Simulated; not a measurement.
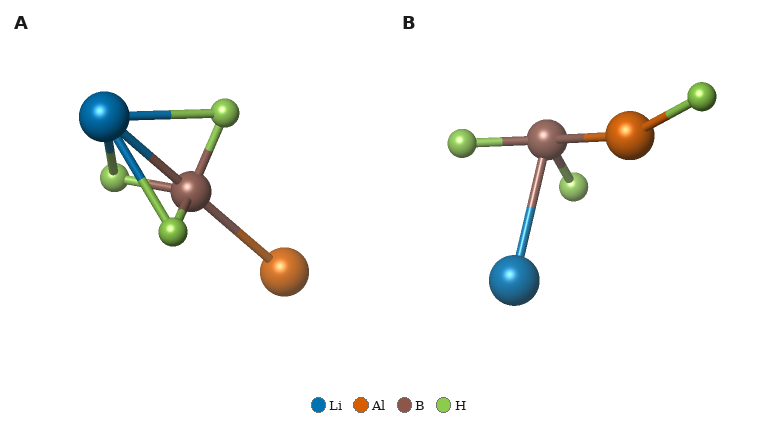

2 stationary structures of one formula. Geometries: PBE-D4/def2-SVP. Electronic energies: PBE-D4/def2-SVP, without zero-point energy. No frequency run is at hand to confirm each as a minimum.

**Which structure is the most stable?**

A is lowest (C3v); B lies 0.825 eV above it (Cs).

Of two timed runs behind this (inputs of 6 atoms), the shorter needed 13 s of wall time and the longer 38 s, on 2 threads of Intel Xeon Platinum 8175M. The hosts were shared, and the program was a development build.
